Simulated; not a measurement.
# Al2Cl: one candidate of a structure search

Where does this trial cell of Al2Cl go when cell and atoms are let free?

Computed with an electronic-structure code (DFT PBE, scalar-relativistic, plane waves, PAW, unless a step's input says otherwise).

### Step 1. The starting structure

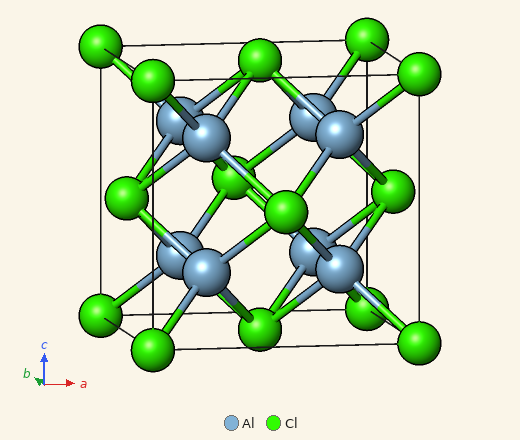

Start, viewed slightly off an axis; aluminium light blue, chlorine green. Atoms on the faces are drawn again on the opposite ones. The cell drawn here is the conventional one.

As a file:

```xyz
3
Lattice="0.0000 2.9626 2.9626 2.9626 0.0000 2.9626 2.9626 2.9626 0.0000" Properties=species:S:1:pos:R:3 pbc="T T T"
Al    1.4813    1.4813    1.4813
Al    4.4439    4.4439    4.4439
Cl    0.0000    0.0000    0.0000
```

Recipe of the guess: species swapped into a database cell of TbH2 (Fm-3m, No. 225), with Cl on the Tb sites and Al on the H sites. Lengths come from tabulated atomic sizes and are only a guess.

### Step 2. A first look at the guess

input.yaml

```yaml
crystal:
  lattice:
    - [0.0, 2.96262106, 2.96262106]
    - [2.96262106, 0.0, 2.96262106]
    - [2.96262106, 2.96262106, 0.0]
  atoms:
    - { symbol: Al, position: [0.25, 0.25, 0.25] }
    - { symbol: Al, position: [0.75, 0.75, 0.75] }
    - { symbol: Cl, position: [0.0, 0.0, 0.0] }
basis:
  ecutwfc: 420
kpoints:
  mp_grid: { grid: [6, 6, 6] }
hamiltonian:
  xc: pbe
scf:
  occupations: { method: gaussian, width: 0.1 }
  lower_state_search: "off"
output:
  forces: true
  stress: true
  eigenvalues: true
```

Run with:

```console
dft run input.yaml --threads 1 --pin off --max-ram 2048MiB --backend cpu --events-out ev --progress --plain --runs-dir out
```

Log, shortened:

```text
Warning: RAYON_NUM_THREADS=1 ignored (pool sized by the plan → 1); use --threads N
[...]
Pseudopotentials: kind: paw
Pseudopotential: Al, paw, valence charge 3, recommended cutoff 420 eV (normal), Al.paw
Pseudopotential: Cl, paw, valence charge 7, recommended cutoff 420 eV (normal), Cl.paw
Functional definition: PBE
[...]
Crystal: 3 atoms, lattice volume = 52.007 Å³
Basis set: ecut = 420 eV, 965 PW (Γ), exchange–correlation on 60×60×60 points (8 copies of the dense FFT grid, shifted against one another)
Bands: 11, of which v1, the nominal top of the filled ones, is band 7 counted from 1 (6 counted from 0)
Symmetry: 48 space group operations
Space group: Fm-3m (ITA 225), of the structure as read, at distance tolerance 3.7e-5 Å
k-points: 16 of 216
[...]
SCF iter   1: F=—  HF=-2151.484674 eV  |F-HF|=—  |Δ(HF+E_count)|=         —  Δρ=8.81e-3  dr2=6.46e-2  ethr=1.77e-3  ⟨swp⟩=5.2  Hψ=1195  notcnv=0
[...]
SCF iter   6: F=-2151.469055 eV  HF=-2151.469055 eV  |F-HF|=2.16e-10  |Δ(HF+E_count)|=   3.25e-8  Δρ=1.28e-6  dr2=4.64e-10  ethr=7.69e-10  ⟨swp⟩=5.2  Hψ=817  notcnv=0
[...]
SCF converged after 6 iterations
Free energy (F): -2151.469055 eV
[...]
E sigma→0 (E₀):  -2151.464314 eV
Entropy (-TS):   -0.009482 eV (-3.161 meV/atom)
Fermi energy:    8.240625 eV
[...]
--- Forces (eV/Å), atoms counted from 1 ---
  atom   1  Al    -0.00000000     0.00000000     0.00000000
  atom   2  Al    -0.00000000     0.00000000     0.00000000
  atom   3  Cl    -0.00000000     0.00000000     0.00000000
[...]
--- Stress (GPa, compression-positive) ---
       20.671281       0.000000      -0.000000
       -0.000000      20.671281       0.000000
       -0.000000       0.000000      20.671281
  P = ⅓ Tr σ = 20.6713 GPa (206.713 kbar)
--- Band table (eV; the first three rows and the last of 16) ---
  k-point 0: bands = ["-10.6219", "1.5283", "1.5283", "1.5283", "2.4250", "8.0847", "8.0847", "8.0847", "10.8239", "12.4896", "12.4896"]
[...]
```

Wall time 1.3 s (1 thread of Arm Neoverse V1, shared host); peak memory 0.27 GiB.

Read-out: pressure 20.7 GPa, largest force 0.00 eV/Å, gap on this mesh none (metal). A cheap, loose relaxation comes first.

### Step 3. Rough relaxation on the coarse mesh

input.yaml, as its differences from that of step 2:

```diff
@@ -22 +22,6 @@
   eigenvalues: true
+relax:
+  adjacent_minimum: "off"
+  f_tol: 0.04
+  max_steps: 70
+  cell: { stress_tol: 0.4 }
```

Run with:

```console
dft run input.yaml --threads 1 --pin off --max-ram 2048MiB --backend cpu --events-out ev --progress --plain --runs-dir out
```

Log:

```text
Warning: RAYON_NUM_THREADS=1 ignored (pool sized by the plan → 1); use --threads N
Engine: dft, aarch64-unknown-linux-gnu
Pseudopotentials: kind: paw
Pseudopotential: Al, paw, valence charge 3, recommended cutoff 420 eV (normal), Al.paw
Pseudopotential: Cl, paw, valence charge 7, recommended cutoff 420 eV (normal), Cl.paw
Functional definition: PBE
  parameter kappa = 0.804
  parameter beta = 0.06672455060314922
  exchange = pbe_x(kappa = kappa, mu = beta*pi^2/3)
  correlation = pbe_c(beta = beta)
Crystal: 3 atoms, lattice volume = 52.007 Å³
Basis set: ecut = 420 eV, 965 PW (Γ), exchange–correlation on 60×60×60 points (8 copies of the dense FFT grid, shifted against one another)
Bands: 11, of which v1, the nominal top of the filled ones, is band 7 counted from 1 (6 counted from 0)
Symmetry: 48 space group operations
Space group: Fm-3m (ITA 225), of the structure as read, at distance tolerance 3.7e-5 Å
k-points: 16 of 216
Non-local potential: Al, projectors of the file, l = 0: 2, l = 1: 2, l = 2: 1
Non-local potential: Cl, projectors of the file, l = 0: 2, l = 1: 2, l = 2: 2
PAW form: soft (Blöchl's): semilocal exchange-correlation on the pseudo side does not see the compensation charge
PAW one-centre angular grid: Al, 110 points (default); XC on 64 Gauss nodes
PAW one-centre angular grid: Cl, 110 points (default); XC on 64 Gauss nodes
Initial density: superposition of atomic densities (neutral atoms: chi_scale 0, normalization atom), corrected by the library's trained network
Initial wavefunctions: pseudopotential atomic-orbital guess
Functional: x = pbe(κ = 0.804, μ = 0.2195149727645171), c = pbe(β = 0.06672455060314922)
SCF iter   1: F=—  HF=-2151.484674 eV  |F-HF|=—  |Δ(HF+E_count)|=         —  Δρ=8.81e-3  dr2=6.46e-2  ethr=1.77e-3  ⟨swp⟩=5.2  Hψ=1195  notcnv=0
preconditioner: auto → none  [insulator: Δε(μ)=0.119 eV  Ē_g=8.345 eV  σ=0.100 eV  W_gap=0.56  n_scr=14 (ndim 8)  ℏωp=17.1 eV  f_vac=0.000  D(μ)=1.73/eV (n_scr^D=14)  ε∞_Penn≈5.2]
SCF iter   2: F=—  HF=-2151.470776 eV  |F-HF|=—  |Δ(HF+E_count)|=   1.39e-2  Δρ=4.18e-3  dr2=1.02e-2  ethr=4.97e-4  ⟨swp⟩=2.4  Hψ=445  notcnv=0  defer=2
SCF iter   3: F=—  HF=-2151.468740 eV  |F-HF|=—  |Δ(HF+E_count)|=   2.04e-3  Δρ=1.67e-3  dr2=1.14e-3  ethr=7.87e-5  ⟨swp⟩=2.6  Hψ=275  notcnv=0  defer=2
SCF iter   4: F=—  HF=-2151.469061 eV  |F-HF|=—  |Δ(HF+E_count)|=   3.22e-4  Δρ=1.59e-4  dr2=8.69e-6  ethr=8.80e-6  ⟨swp⟩=1.1  Hψ=180  notcnv=0  defer=2
SCF iter   5: F=—  HF=-2151.469055 eV  |F-HF|=—  |Δ(HF+E_count)|=   6.17e-6  Δρ=1.75e-5  dr2=1.42e-7  ethr=6.69e-8  ⟨swp⟩=2.4  Hψ=262  notcnv=0  defer=2
SCF iter   6: F=-2151.469055 eV  HF=-2151.469055 eV  |F-HF|=2.16e-10  |Δ(HF+E_count)|=   3.25e-8  Δρ=1.28e-6  dr2=4.64e-10  ethr=7.69e-10  ⟨swp⟩=5.2  Hψ=817  notcnv=0
SCF 1 converged in 6 iterations: F = -2151.469055 eV  dr2 = 4.64e-10
relax step   1: F+E_penalty+E_count = -2151.46905532 eV  Δ(F+E_penalty+E_count) = +0.000e0 eV  max|allowed force component| = 3.392e-17 eV/Å  Δτ_max = 0.0000 Å  P = +20.671 GPa  Ω = 52.007 Å³  (6 SCF iters, dr2 threshold 1.00e-7 eV, accepted)
Crystal: 3 atoms, lattice volume = 59.989 Å³
Basis set: ecut = 420 eV, 1211 PW (Γ), exchange–correlation on 60×60×60 points (8 copies of the dense FFT grid, shifted against one another)
Initial density: handed on by an earlier stage of this run
Initial wavefunctions: those handed on with the density
iter 1 solved again at ethr=7.79e-4 eV; its pass at ethr=3.10e-3 eV (dr2=1.01e-1 eV) is discarded
SCF iter   1: F=—  HF=-2152.312358 eV  |F-HF|=—  |Δ(HF+E_count)|=         —  Δρ=9.23e-3  dr2=1.03e-1  ethr=7.79e-4  ⟨swp⟩=1.0  Hψ=1418  notcnv=0
preconditioner: auto → Kerker (q_TF=auto, 2.114 Å⁻¹)  [metal: Δε(μ)=0.018 eV  Ē_g=7.720 eV  σ=0.100 eV  W_gap=0.10  n_scr=14 (ndim 8)  ℏωp=15.9 eV  f_vac=0.000  D(μ)=1.96/eV (n_scr^D=14)]
SCF iter   2: F=—  HF=-2152.286259 eV  |F-HF|=—  |Δ(HF+E_count)|=   2.61e-2  Δρ=3.90e-3  dr2=1.99e-2  ethr=7.79e-4  ⟨swp⟩=2.2  Hψ=242  notcnv=0
SCF iter   3: F=—  HF=-2152.281566 eV  |F-HF|=—  |Δ(HF+E_count)|=   4.69e-3  Δρ=1.66e-3  dr2=3.12e-3  ethr=1.53e-4  ⟨swp⟩=1.9  Hψ=241  notcnv=0
SCF iter   4: F=—  HF=-2152.280802 eV  |F-HF|=—  |Δ(HF+E_count)|=   7.64e-4  Δρ=2.87e-4  dr2=7.02e-5  ethr=2.40e-5  ⟨swp⟩=1.8  Hψ=244  notcnv=0
SCF iter   5: F=—  HF=-2152.280785 eV  |F-HF|=—  |Δ(HF+E_count)|=   1.71e-5  Δρ=5.99e-5  dr2=2.61e-6  ethr=5.40e-7  ⟨swp⟩=1.7  Hψ=217  notcnv=0
SCF iter   6: F=-2152.280786 eV  HF=-2152.280786 eV  |F-HF|=3.22e-8  |Δ(HF+E_count)|=   9.02e-7  Δρ=1.05e-5  dr2=4.55e-8  ethr=2.31e-9  ⟨swp⟩=5.4  Hψ=898  notcnv=0
SCF 2 converged in 6 iterations: F = -2152.280786 eV  dr2 = 4.55e-8
relax step   2: F+E_penalty+E_count = -2152.28078584 eV  Δ(F+E_penalty+E_count) = -8.117e-1 eV  max|allowed force component| = 1.465e-16 eV/Å  Δτ_max = 0.0000 Å  P = +12.612 GPa  Ω = 59.989 Å³  energy of the carried Pulay correction = -1.268e-3 eV  (6 SCF iters, dr2 threshold 3.00e-7 eV, accepted)
Crystal: 3 atoms, lattice volume = 68.750 Å³
Basis set: ecut = 420 eV, 1363 PW (Γ), exchange–correlation on 60×60×60 points (8 copies of the dense FFT grid, shifted against one another)
iter 1 solved again at ethr=4.15e-4 eV; its pass at ethr=3.10e-3 eV (dr2=5.39e-2 eV) is discarded
SCF iter   1: F=—  HF=-2152.795014 eV  |F-HF|=—  |Δ(HF+E_count)|=         —  Δρ=6.03e-3  dr2=5.49e-2  ethr=4.15e-4  ⟨swp⟩=1.0  Hψ=1402  notcnv=0
preconditioner: auto → none  [insulator: Δε(μ)=0.206 eV  Ē_g=7.167 eV  σ=0.100 eV  W_gap=0.67  n_scr=14 (ndim 8)  ℏωp=14.9 eV  f_vac=0.000  D(μ)=1.74/eV (n_scr^D=14)  ε∞_Penn≈5.3]
SCF iter   2: F=—  HF=-2152.780905 eV  |F-HF|=—  |Δ(HF+E_count)|=   1.41e-2  Δρ=3.53e-3  dr2=1.02e-2  ethr=4.15e-4  ⟨swp⟩=2.1  Hψ=339  notcnv=0
SCF iter   3: F=—  HF=-2152.778320 eV  |F-HF|=—  |Δ(HF+E_count)|=   2.58e-3  Δρ=1.08e-3  dr2=6.51e-4  ethr=7.81e-5  ⟨swp⟩=2.3  Hψ=346  notcnv=0
SCF iter   4: F=—  HF=-2152.778346 eV  |F-HF|=—  |Δ(HF+E_count)|=   2.63e-5  Δρ=8.46e-5  dr2=4.94e-6  ethr=5.01e-6  ⟨swp⟩=2.0  Hψ=298  notcnv=0
SCF iter   5: F=—  HF=-2152.778352 eV  |F-HF|=—  |Δ(HF+E_count)|=   5.89e-6  Δρ=1.26e-5  dr2=2.29e-7  ethr=3.80e-8  ⟨swp⟩=2.3  Hψ=262  notcnv=0
SCF iter   6: F=-2152.778352 eV  HF=-2152.778352 eV  |F-HF|=1.61e-9  |Δ(HF+E_count)|=   6.38e-8  Δρ=1.24e-6  dr2=2.02e-9  ethr=1.76e-9  ⟨swp⟩=2.9  Hψ=697  notcnv=0
SCF 3 converged in 6 iterations: F = -2152.778352 eV  dr2 = 2.02e-9
relax step   3: F+E_penalty+E_count = -2152.77835194 eV  Δ(F+E_penalty+E_count) = -4.976e-1 eV  max|allowed force component| = 1.049e-16 eV/Å  Δτ_max = 0.0000 Å  P = +5.986 GPa  Ω = 68.750 Å³  energy of the carried Pulay correction = -2.469e-3 eV  (6 SCF iters, dr2 threshold 3.00e-7 eV, accepted)
Crystal: 3 atoms, lattice volume = 78.324 Å³
Basis set: ecut = 420 eV, 1471 PW (Γ), exchange–correlation on 60×60×60 points (8 copies of the dense FFT grid, shifted against one another)
iter 1 solved again at ethr=2.24e-4 eV; its pass at ethr=3.10e-3 eV (dr2=2.91e-2 eV) is discarded
SCF iter   1: F=—  HF=-2152.995027 eV  |F-HF|=—  |Δ(HF+E_count)|=         —  Δρ=3.95e-3  dr2=3.02e-2  ethr=2.24e-4  ⟨swp⟩=1.0  Hψ=1395  notcnv=0
preconditioner: auto → none  [insulator: Δε(μ)=0.158 eV  Ē_g=6.663 eV  σ=0.100 eV  W_gap=0.73  n_scr=14 (ndim 8)  ℏωp=13.9 eV  f_vac=0.000  D(μ)=1.32/eV (n_scr^D=8)  ε∞_Penn≈5.4]
SCF iter   2: F=—  HF=-2152.987861 eV  |F-HF|=—  |Δ(HF+E_count)|=   7.17e-3  Δρ=2.68e-3  dr2=6.57e-3  ethr=2.24e-4  ⟨swp⟩=2.2  Hψ=291  notcnv=0
SCF iter   3: F=—  HF=-2152.986292 eV  |F-HF|=—  |Δ(HF+E_count)|=   1.57e-3  Δρ=8.37e-4  dr2=4.84e-4  ethr=5.05e-5  ⟨swp⟩=2.6  Hψ=319  notcnv=0
SCF iter   4: F=—  HF=-2152.986341 eV  |F-HF|=—  |Δ(HF+E_count)|=   4.83e-5  Δρ=7.39e-5  dr2=3.89e-6  ethr=3.72e-6  ⟨swp⟩=2.0  Hψ=293  notcnv=0
SCF iter   5: F=—  HF=-2152.986408 eV  |F-HF|=—  |Δ(HF+E_count)|=   6.75e-5  Δρ=8.34e-6  dr2=8.48e-8  ethr=2.99e-8  ⟨swp⟩=2.6  Hψ=272  notcnv=0
SCF iter   6: F=-2152.986408 eV  HF=-2152.986408 eV  |F-HF|=5.96e-11  |Δ(HF+E_count)|=   1.50e-8  Δρ=5.31e-7  dr2=2.60e-10  ethr=6.52e-10  ⟨swp⟩=2.8  Hψ=682  notcnv=0
the search or the solves at the SCF's close seem to have found levels that the self-consistency loop had missed (the run counts 1). By its estimate they hold under 1e-12 electrons; where the run keeps them, the occupations were computed again with them
SCF 4 converged in 6 iterations: F = -2152.986408 eV  dr2 = 2.60e-10
relax step   4: F+E_penalty+E_count = -2152.98640821 eV  Δ(F+E_penalty+E_count) = -2.081e-1 eV  max|allowed force component| = 1.203e-16 eV/Å  Δτ_max = 0.0000 Å  P = +1.447 GPa  Ω = 78.324 Å³  energy of the carried Pulay correction = -3.600e-3 eV  (6 SCF iters, dr2 threshold 3.00e-7 eV, accepted)
Crystal: 3 atoms, lattice volume = 82.807 Å³
Basis set: ecut = 420 eV, 1639 PW (Γ), exchange–correlation on 60×60×60 points (8 copies of the dense FFT grid, shifted against one another)
iter 1 solved again at ethr=4.23e-5 eV; its pass at ethr=3.10e-3 eV (dr2=5.50e-3 eV) is discarded
SCF iter   1: F=—  HF=-2153.006962 eV  |F-HF|=—  |Δ(HF+E_count)|=         —  Δρ=1.62e-3  dr2=5.66e-3  ethr=4.23e-5  ⟨swp⟩=1.0  Hψ=1312  notcnv=0
preconditioner: auto → none  [insulator: Δε(μ)=0.206 eV  Ē_g=6.427 eV  σ=0.100 eV  W_gap=0.83  n_scr=14 (ndim 8)  ℏωp=13.5 eV  f_vac=0.000  D(μ)=1.22/eV (n_scr^D=8)  ε∞_Penn≈5.4]
SCF iter   2: F=—  HF=-2153.005485 eV  |F-HF|=—  |Δ(HF+E_count)|=   1.48e-3  Δρ=6.04e-4  dr2=6.99e-4  ethr=4.23e-5  ⟨swp⟩=1.9  Hψ=240  notcnv=0
SCF iter   3: F=—  HF=-2153.005301 eV  |F-HF|=—  |Δ(HF+E_count)|=   1.84e-4  Δρ=1.02e-4  dr2=9.78e-6  ethr=5.38e-6  ⟨swp⟩=2.2  Hψ=257  notcnv=0
SCF iter   4: F=—  HF=-2153.005371 eV  |F-HF|=—  |Δ(HF+E_count)|=   7.01e-5  Δρ=1.06e-5  dr2=5.07e-8  ethr=7.53e-8  ⟨swp⟩=2.0  Hψ=272  notcnv=0
iter 5 did not close the SCF: its close was put off for the readings that it lacked (scf_convergence_deferred on its scf_iter line)
SCF iter   5: F=-2153.005371 eV  HF=-2153.005371 eV  |F-HF|=2.43e-10  |Δ(HF+E_count)|=   7.68e-8  Δρ=6.49e-7  dr2=2.59e-10  ethr=3.90e-10  ⟨swp⟩=2.1  Hψ=271  notcnv=0
SCF iter   6: F=-2153.005371 eV  HF=-2153.005371 eV  |F-HF|=2.73e-12  |Δ(HF+E_count)|=  1.00e-11  Δρ=5.29e-8  dr2=1.94e-12  ethr=1.99e-12  ⟨swp⟩=1.2  Hψ=562  notcnv=0
SCF 5 converged in 6 iterations: F = -2153.005371 eV  dr2 = 1.94e-12
relax step   5: F+E_penalty+E_count = -2153.00537088 eV  Δ(F+E_penalty+E_count) = -1.896e-2 eV  max|allowed force component| = 7.556e-17 eV/Å  Δτ_max = 0.0000 Å  P = +0.005 GPa  Ω = 82.807 Å³  energy of the carried Pulay correction = -4.076e-3 eV  (6 SCF iters, dr2 threshold 3.00e-7 eV, accepted)
Basis set: ecut = 420 eV, 1639 PW (Γ), exchange–correlation on 72×72×72 points (8 copies of the dense FFT grid, shifted against one another)
Initial wavefunctions: pseudopotential atomic-orbital guess (no wavefunctions were taken with the density)
iter 1 solved again at ethr=4.46e-7 eV; its pass at ethr=3.10e-3 eV (dr2=5.80e-5 eV) is discarded
SCF iter   1: F=—  HF=-2153.029826 eV  |F-HF|=—  |Δ(HF+E_count)|=         —  Δρ=6.58e-4  dr2=5.97e-5  ethr=4.46e-7  ⟨swp⟩=2.9  Hψ=1631  notcnv=0
preconditioner: auto → none  [insulator: Δε(μ)=0.202 eV  Ē_g=6.383 eV  σ=0.100 eV  W_gap=0.82  n_scr=14 (ndim 8)  ℏωp=13.5 eV  f_vac=0.000  D(μ)=1.24/eV (n_scr^D=8)  ε∞_Penn≈5.5]
SCF iter   2: F=—  HF=-2153.030151 eV  |F-HF|=—  |Δ(HF+E_count)|=   3.25e-4  Δρ=3.30e-4  dr2=1.41e-5  ethr=4.46e-7  ⟨swp⟩=2.0  Hψ=279  notcnv=0
SCF iter   3: F=—  HF=-2153.030271 eV  |F-HF|=—  |Δ(HF+E_count)|=   1.19e-4  Δρ=1.18e-5  dr2=3.88e-8  ethr=1.09e-7  ⟨swp⟩=2.0  Hψ=279  notcnv=0
SCF iter   4: F=—  HF=-2153.030266 eV  |F-HF|=—  |Δ(HF+E_count)|=   4.87e-6  Δρ=3.46e-6  dr2=1.77e-9  ethr=2.99e-10  ⟨swp⟩=2.0  Hψ=271  notcnv=0
iter 5 did not close the SCF: its close was put off for the readings that it lacked (scf_convergence_deferred on its scf_iter line)
SCF iter   5: F=-2153.030266 eV  HF=-2153.030266 eV  |F-HF|=2.41e-11  |Δ(HF+E_count)|=   1.38e-8  Δρ=1.62e-7  dr2=6.30e-12  ethr=1.36e-11  ⟨swp⟩=2.0  Hψ=284  notcnv=0
SCF iter   6: F=-2153.030266 eV  HF=-2153.030266 eV  |F-HF|=9.09e-13  |Δ(HF+E_count)|=  2.59e-11  Δρ=1.40e-8  dr2=7.41e-14  ethr=1.00e-12  ⟨swp⟩=1.9  Hψ=430  notcnv=0
SCF 6 converged in 6 iterations: F = -2153.030266 eV  dr2 = 7.41e-14
relax step   6: F+E_penalty+E_count = -2153.03026567 eV  Δ(F+E_penalty+E_count) = -2.489e-2 eV  max|allowed force component| = 9.329e-17 eV/Å  Δτ_max = 0.0000 Å  P = +0.267 GPa  Ω = 82.807 Å³  stress off target by 2.67e-1 GPa  SCF on the basis re-selected at this cell (its energy is not comparable with the rows above)  (6 SCF iters)
basis re-selected at this cell: Δ(F+E_penalty+E_count) = -2.489e-2 eV, ΔP = +0.262 GPa vs the last step (what re-selecting the basis moved, of the pressure what is left beyond the Pulay correction that the steps carried, after the strain that the cell walked since its last selection, with what the two solves' SCF thresholds leave and, on support functions, any second-order correction that the steps lacked; it is no measure of the basis error at this ecutwfc). The dense FFT grid was sized anew with the basis: this SCF ran on 36×36×36 points, the steps before it on 30×30×30, so part of this shift can come from that change (see relax.cell in the input reference). This SCF's stress stands 2.67e-1 GPa from its target on what of the cell is left free (relax.cell.stress_tol is 4.00e-1 GPa) and its largest allowed force component is 9.33e-17 eV/Å (relax.f_tol is 4.00e-2 eV/Å): within both
SCF converged after 6 iterations
Free energy (F): -2153.030266 eV
Harris-Foulkes:  -2153.030266 eV  (|F-HF|=9.09e-13)
Internal energy: -2153.024078 eV  (E = F + TS)
E sigma→0 (E₀):  -2153.027172 eV
Entropy (-TS):   -0.006188 eV (-2.063 meV/atom)
Fermi energy:    4.053422 eV
--- Per-component energies (eV) ---
  E_band       = -26.167113
  E_kinetic    = 195.563254
  E_local      = -335.192422  (includes V_loc(G=0)·N_el)
  E_nonlocal   = 52.247110
  E_hartree    = 118.420108
  E_xc         = -181.033145
  E_vxc        = -172.369451  (∫ρ·V_xc dr)
  E_paw        = -1592.866728  (= ΣΔE_a)
  E_vpaw       = -3.255907  (= ΣTr[D̂ρ^β])
  E_aug_tail   = 0.000088  (compensation charges beyond the density's cutoff)
  E_ewald      = -410.162344
  E_smearing   = -0.006188  (= −TS)
  E_closure    = 0.000000  (closes the sum)
  Σ components = -2153.030266   (vs F -2153.030266, Δ=0.00e0)
--- Forces (eV/Å), atoms counted from 1 ---
  atom   1  Al     0.00000000    -0.00000000    -0.00000000
  atom   2  Al     0.00000000     0.00000000     0.00000000
  atom   3  Cl     0.00000000    -0.00000000     0.00000000
  max |Σ_I F_I| component: 1.85e-17 eV/Å
--- Stress (GPa, compression-positive) ---
        0.266699      -0.000000       0.000000
       -0.000000       0.266699      -0.000000
        0.000000      -0.000000       0.266699
  P = ⅓ Tr σ = 0.2667 GPa (2.667 kbar)
--- Band table (eV; the first three rows and the last of 16) ---
  k-point 0: bands = ["-12.5022", "-1.7596", "-0.8532", "-0.8532", "-0.8532", "3.2982", "4.2598", "4.2598", "4.2598", "8.3056", "8.3056"]
  k-point 1: bands = ["-12.4780", "-2.2558", "-0.9098", "-0.9098", "-0.3030", "2.3908", "4.4616", "4.4616", "5.5580", "7.2621", "7.2621"]
  k-point 2: bands = ["-12.4286", "-2.7620", "-1.0138", "-1.0138", "-0.0974", "2.4037", "4.7370", "4.7370", "6.1488", "6.9249", "6.9249"]
  k-point 15: bands = ["-12.3714", "-2.7217", "-2.0113", "-1.4852", "1.5557", "2.5434", "3.0076", "4.5137", "6.0660", "7.3982", "9.0813"]
--- Relaxed structure (5 steps of the walk, 5 accepted, 1 SCFs on fresh bases) ---
  F+E_penalty+E_count = -2153.03026567 eV   max|allowed force component| = 9.329e-17 eV/Å   (the final SCF, on the basis selected at the relaxed cell)
  cell:  # Å, volume = 82.8071 Å³
    - [9.426437842365492e-34, 3.459493408776284, 3.459493408776284]
    - [3.459493408776284, 1.9107649308271967e-34, 3.459493408776284]
    - [3.459493408776284, 3.459493408776284, -3.694144723849302e-34]
  atoms:
    - { symbol: Al, position: [0.25, 0.25, 0.25] }
    - { symbol: Al, position: [0.7500000000000001, 0.7500000000000001, 0.7500000000000001] }
    - { symbol: Cl, position: [6.517692772192552e-35, 2.161278209307143e-35, 1.6618705813079717e-34] }
```

Run time: 5.4 s. Hardware: 1 thread of Arm Neoverse V1, shared host; peak memory 0.31 GiB.

Relaxation path:

```csv
step,E - E(step 1) (eV/cell),largest force component (eV/Å),pressure (GPa),volume (Å³)
1,0.0000,0.0000,20.67,52.01
2,-0.8117,0.0000,12.61,59.99
3,-1.3093,0.0000,5.99,68.75
4,-1.5174,0.0000,1.45,78.32
5,-1.5363,0.0000,0.01,82.81
6,-1.5612,0.0000,0.27,82.81
```

Step 1 is the start. Step 6 repeats the geometry before it on a plane-wave basis chosen anew for that cell, so its energy need not be comparable with the rows above.

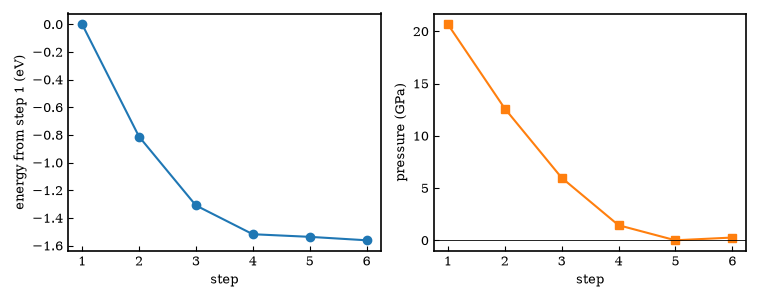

Energy and pressure along the relaxation.

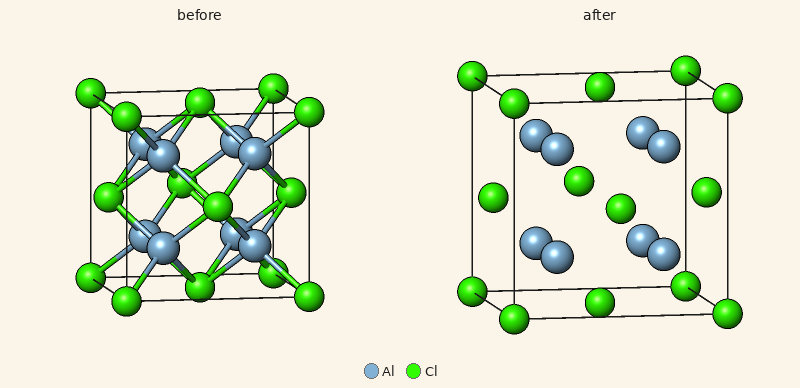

The structure before (left) and after (right) the relaxation, drawn at the same scale.

Lengths and angles in the start's conventional setting:

|  | before | after | change |
| --- | --- | --- | --- |
| a (Å) | 5.925 | 6.919 | +16.8 % |
| b (Å) | 5.925 | 6.919 | +16.8 % |
| c (Å) | 5.925 | 6.919 | +16.8 % |
| volume (Å³/atom) | 17.34 | 27.60 | +59.2 % |
| shortest distance (Å) | 2.566 | 2.996 | +16.8 % |
| space group (0.01 Å) | Fm-3m | Fm-3m | same |

Forces and stress were held to the start's 48 operations: a distortion of lower symmetry was not tested.

(Part 1 of 2 ends here.)
